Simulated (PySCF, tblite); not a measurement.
# PbF4: geometry, vibrations, single-point energies

Wanted: geometry, vibrations, single-point energies for PbF4 (`[F][Pb]([F])([F])[F]`).

Programs: tblite 0.8.0 and PySCF 2.14.0, with routines of our own; each step states its level. All values are computed. Atoms count from 0.

3 further runs of the same task are left out: 3 for a known fault of the program.

### 1 The system as given

5 atoms, charge 0, multiplicity 1; geometry from: start built from the parent or by distance geometry.

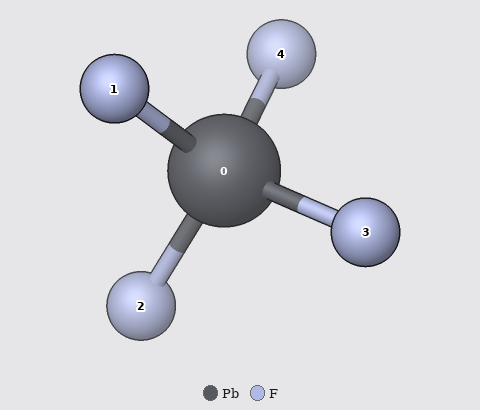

The starting geometry (lead dark grey, fluorine light blue); sticks join atoms by distance alone.

### 2 Geometry optimisation with GFN2-xTB

Job settings and geometry (Å):

```
{"job": {"kind": "relax", "xc": "GFN2-xTB", "basis": "xTB"}, "charge": 0, "multiplicity": 1}
Pb     0.016400    -0.005800    -0.005500
F     -0.000700    -0.008900     1.844600
F      1.775300     0.002300    -0.628800
F     -0.890200     1.543300    -0.624400
F     -0.883500    -1.525300    -0.620200
```

The run is started by

```bash
$ OMP_NUM_THREADS=1 python redox_run.py task.json out
```

One launch serves the whole session: the jobs run in the order shown.

The log of the run:

```text
step      E/eV     max force
  0    -576.26911    0.605
  1    -576.27551    0.299
  2    -576.27762    0.023
  3    -576.27764    0.022
  4    -576.27782    0.034
  5    -576.27792    0.041
  6    -576.27800    0.029
  7    -576.27802    0.016
  8    -576.27803    0.011
  9    -576.27804    0.018
 10    -576.27806    0.025
 11    -576.27809    0.022
 12    -576.27810    0.010
```

Along the way:

| step | energy from step 0 (eV) | largest force (eV/Å) |
| --- | --- | --- |
| 0 | 0.0000 | 0.6046 |
| 1 | -0.0064 | 0.2991 |
| 2 | -0.0085 | 0.0231 |
| 3 | -0.0085 | 0.0221 |
| 4 | -0.0087 | 0.0336 |
| 5 | -0.0088 | 0.0406 |
| 6 | -0.0089 | 0.0292 |
| 7 | -0.0089 | 0.0162 |
| 8 | -0.0089 | 0.0110 |
| 9 | -0.0089 | 0.0185 |
| 10 | -0.0090 | 0.0249 |
| 11 | -0.0090 | 0.0217 |
| 12 | -0.0090 | 0.0096 |

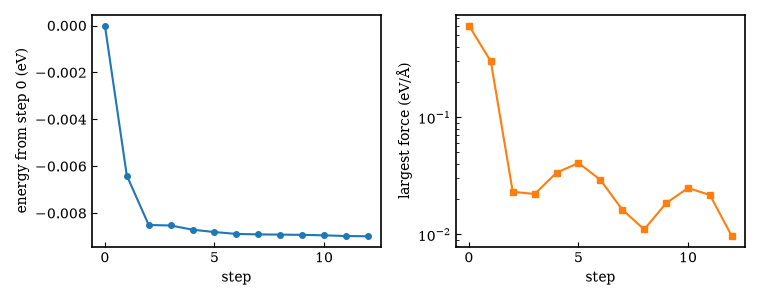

Energy and largest force along the relaxation.

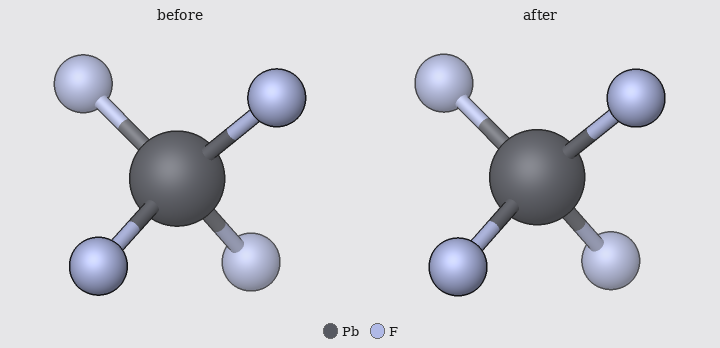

Before and after, at one scale.

Distances of close pairs at the start and the end, largest changes first:

| bond | before (Å) | after (Å) | change (Å) |
| --- | --- | --- | --- |
| Pb0–F3 | 1.899 | 1.868 | -0.031 |
| Pb0–F1 | 1.850 | 1.868 | +0.018 |
| Pb0–F4 | 1.870 | 1.868 | -0.002 |
| Pb0–F2 | 1.866 | 1.868 | +0.002 |

The end geometry stands in the next job.

### 3 Harmonic vibrations with GFN2-xTB

Job settings and geometry (Å):

```
{"job": {"kind": "ir", "xc": "GFN2-xTB", "basis": "xTB"}, "charge": 0, "multiplicity": 1}
Pb     0.003486     0.000974    -0.007094
F      0.004945    -0.004268     1.861033
F      1.763656     0.003253    -0.631406
F     -0.876651     1.528097    -0.625464
F     -0.878192    -1.522350    -0.631429
```

The log of the run:

```text
mode    cm-1     km/mol
  1      96.4      0.01
  2      96.6      0.00
  3     104.0     32.19
  4     104.0     32.16
  5     104.2     32.13
  6     223.9      0.00
  7     480.0     92.92
  8     480.4     92.88
  9     480.7     92.97
ZPE 12.980  H(298)-E 35.773  G(298)-E -69.919 kJ/mol  S 354.49 J/(mol K)
```

The strongest bands and the atoms that carry them (share of the mass-weighted mode):

| cm⁻¹ | km/mol | atoms |
| --- | --- | --- |
| 104 | 32.2 | F3 31 %, F2 28 %, F4 21 %, Pb0 14 % |
| 104 | 32.2 | F1 31 %, F4 30 %, F2 19 %, Pb0 14 % |
| 104 | 32.1 | F1 29 %, F3 27 %, F2 17 %, Pb0 14 % |
| 480 | 92.9 | F1 58 %, F3 26 %, Pb0 13 % |
| 480 | 92.9 | F3 39 %, F2 28 %, F4 13 %, Pb0 13 % |
| 481 | 93.0 | F4 51 %, F2 36 %, Pb0 13 % |

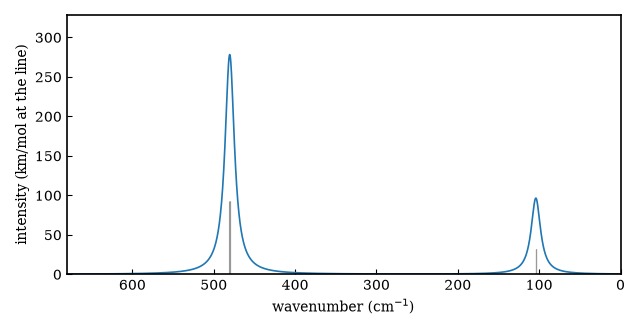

The infrared spectrum from these modes, unscaled. Lines are broadened to a width of 14 cm⁻¹ (Lorentzian).

### 4 Relaxing the molecule at PBE0-D3(BJ)/def2-SVP

Job settings and geometry (Å):

```
{"job": {"xc": "PBE0", "basis": "def2-SVP", "d3": "d3bj", "grid": 1, "kind": "geom"}, "charge": 0, "multiplicity": 1}
Pb     0.003486     0.000974    -0.007094
F      0.004945    -0.004268     1.861033
F      1.763656     0.003253    -0.631406
F     -0.876651     1.528097    -0.625464
F     -0.878192    -1.522350    -0.631429
```

The log of the run:

```text
step   0  E = -591.48091956  max force = 0.089398
step   1  E = -591.52081107  max force = 0.011458
step   2  E = -591.52173230  max force = 0.003215
step   3  E = -591.52183621  max force = 0.000396
step   4  E = -591.52184511  max force = 0.000261
optimisation converged
```

It took 13 s on 1 thread of Arm Neoverse V2, shared host.

Along the way:

| step | energy from step 0 (eV) | largest force component (eV/Å) |
| --- | --- | --- |
| 0 | 0.0000 | 4.5970 |
| 1 | -1.0855 | 0.5892 |
| 2 | -1.1106 | 0.1653 |
| 3 | -1.1134 | 0.0204 |
| 4 | -1.1136 | 0.0134 |

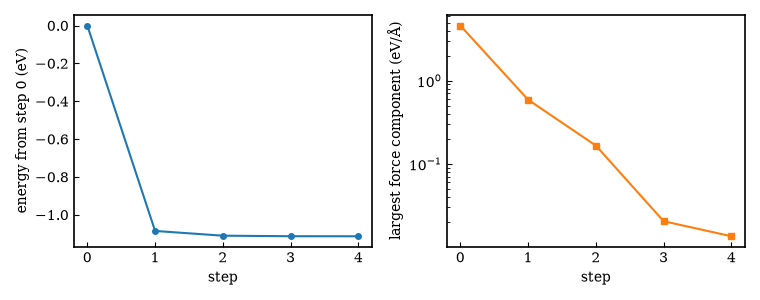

Energy and force, step by step.

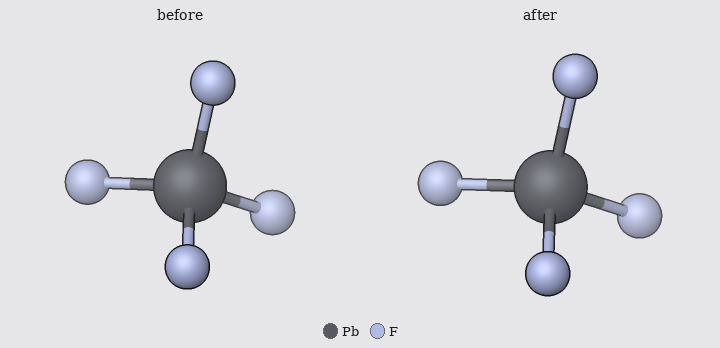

The geometry before (left) and after (right).

Distances of close pairs at the start and the end, largest changes first:

| bond | before (Å) | after (Å) | change (Å) |
| --- | --- | --- | --- |
| Pb0–F4 | 1.868 | 2.003 | +0.136 |
| Pb0–F3 | 1.868 | 2.003 | +0.135 |
| Pb0–F1 | 1.868 | 2.003 | +0.135 |
| Pb0–F2 | 1.868 | 2.002 | +0.135 |

The final coordinates are the input of the step that follows.

| at the end point | value |
| --- | --- |
| point group (found at 0.08 Å tolerance) | Td |
| rotational constants (GHz, main isotopes) | 2.495, 2.492, 2.472 |
| dipole moment (D) | 0.03 |

### 5 Single point (PbF4): PBE0-D3(BJ)/ma-def2-SVP

Geometry: PBE0-D3(BJ)/def2-SVP.

Job settings and geometry (Å):

```
{"job": {"kind": "sp", "xc": "PBE0", "basis": "ma-def2-SVP", "d3": "d3bj", "grid": 2}, "charge": 0, "multiplicity": 1}
Pb     0.001141     0.000986    -0.005657
F     -0.009091    -0.004540     1.997465
F      1.888503     0.001704    -0.674727
F     -0.930552     1.644783    -0.670313
F     -0.932802    -1.637244    -0.681085
```

The log of the run:

```text
coarse grid: 29864 points
cycle   1  E = -591.0361329161  dE = -2.395e+01  |g| = 1.510e+00  |ddm| = 1.379e+01
cycle   2  E = -591.2476632430  dE = -2.115e-01  |g| = 1.255e+00  |ddm| = 6.224e+00
cycle   3  E = -591.5237044377  dE = -2.760e-01  |g| = 4.255e-01  |ddm| = 1.970e+00
cycle   4  E = -591.5520942039  dE = -2.839e-02  |g| = 7.850e-02  |ddm| = 3.102e-01
cycle   5  E = -591.5531431724  dE = -1.049e-03  |g| = 4.013e-03  |ddm| = 5.544e-02
cycle   6  E = -591.5531417703  dE =  1.402e-06  |g| = 5.054e-03  |ddm| = 7.096e-03
cycle   7  E = -591.5531464577  dE = -4.687e-06  |g| = 2.540e-04  |ddm| = 3.907e-03
final grid: 61400 points
cycle   8  E = -591.5533582145  dE = -4.538e-07  |g| = 5.632e-04  |ddm| = 1.837e-03
cycle   9  E = -591.5533580337  dE =  1.808e-07  |g| = 1.144e-03  |ddm| = 1.337e-03
cycle  10  E = -591.5533582707  dE = -2.370e-07  |g| = 9.318e-05  |ddm| = 9.034e-04
cycle  11  E = -591.5533582721  dE = -1.321e-09  |g| = 4.264e-05  |ddm| = 1.267e-04
converged SCF energy = -591.5533582721
```

It took 4.2 s on 1 thread of Arm Neoverse V2, shared host.

Orbitals, density, ELF and potential are computed afterwards from the orbital file.

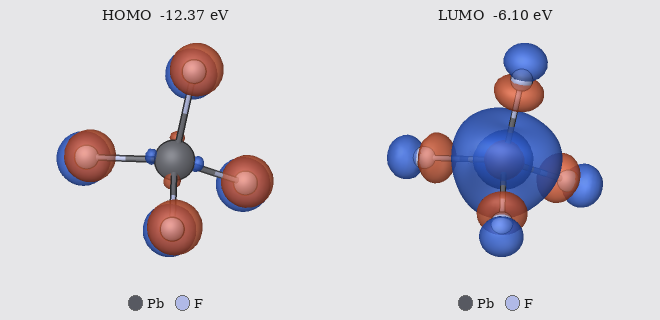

PBE0/ma-def2-SVP orbitals near the gap, drawn at the value that encloses 70 % of each; the two colours are the two signs.

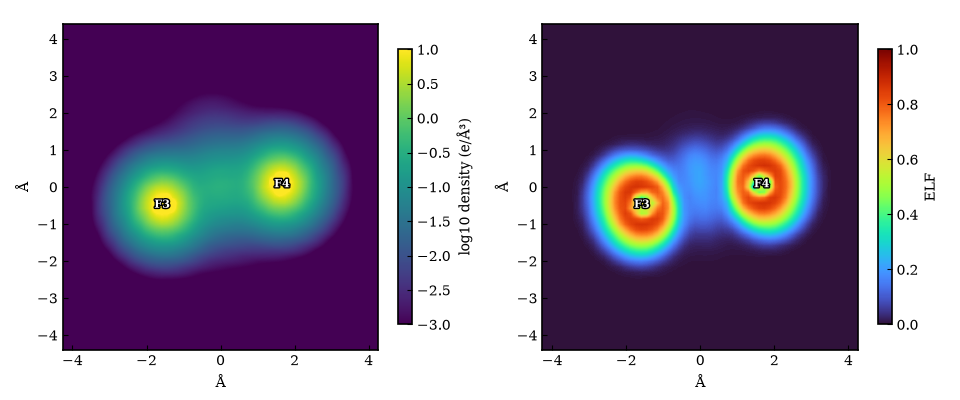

Density (left) and ELF (right) in a plane through or near 2 of the atoms.

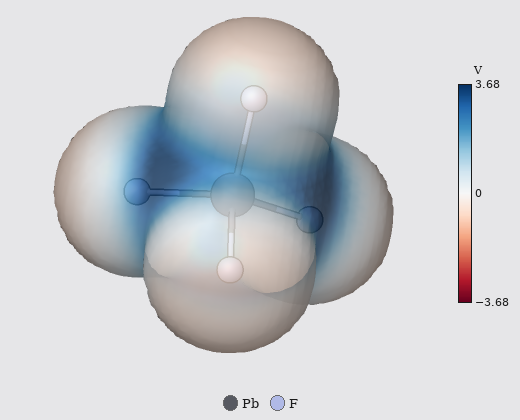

Electrostatic potential on the surface of density 0.002 e/bohr³; red is low, blue high. It runs from -0.61 V near F2 to 3.68 V near Pb0.

[end of part 1 of 2]
